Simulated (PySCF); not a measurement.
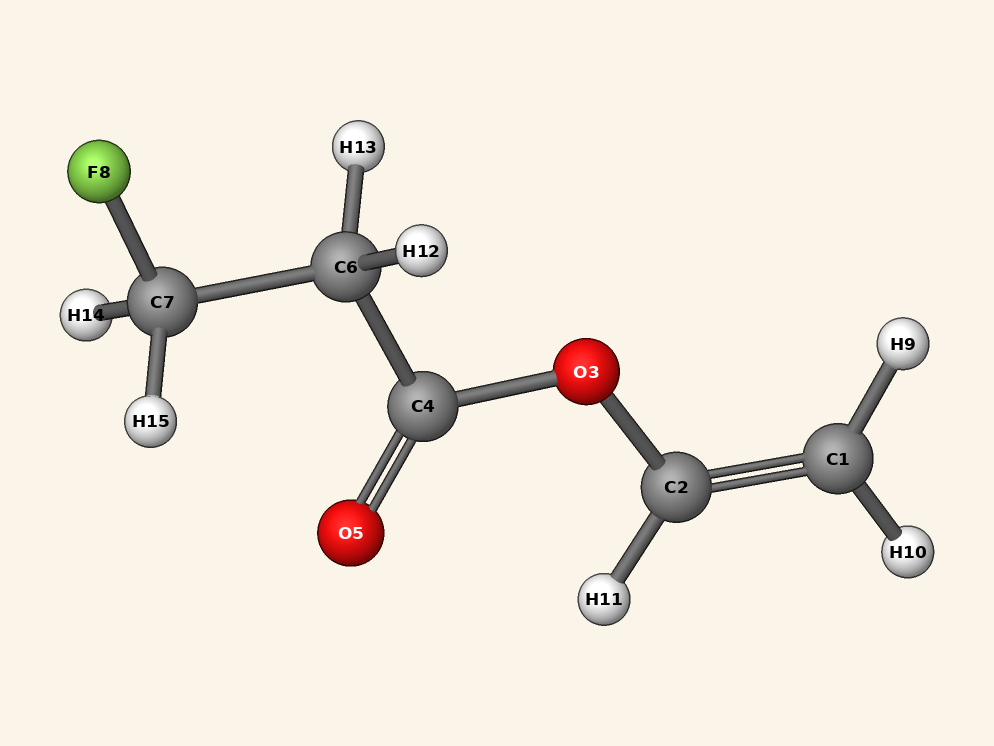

The questions are on ESP-fitted charges. The geometry was computed by an optimisation with PBE0-D3(BJ)/def2-SVP. No frequency run is at hand to confirm it as a minimum. Method: PBE0/pcSseg-1 in benzene (IEF-PCM) (PySCF 2.14.0).

List the ESP-fitted charges.

| atom | value (e) |
| --- | --- |
| C1 | −0.60 |
| C2 | 0.18 |
| O3 | −0.41 |
| C4 | 0.82 |
| O5 | −0.57 |
| C6 | −0.30 |
| C7 | 0.25 |
| F8 | −0.28 |
| H9 | 0.26 |
| H10 | 0.23 |
| H11 | 0.13 |
| H12 | 0.12 |
| H13 | 0.12 |
| H14 | 0.03 |
| H15 | 0.03 |

The PBE0/pcSseg-1 NMR shielding run behind this (15 atoms in its input) took 22 s of wall time on one thread (processor not recorded).
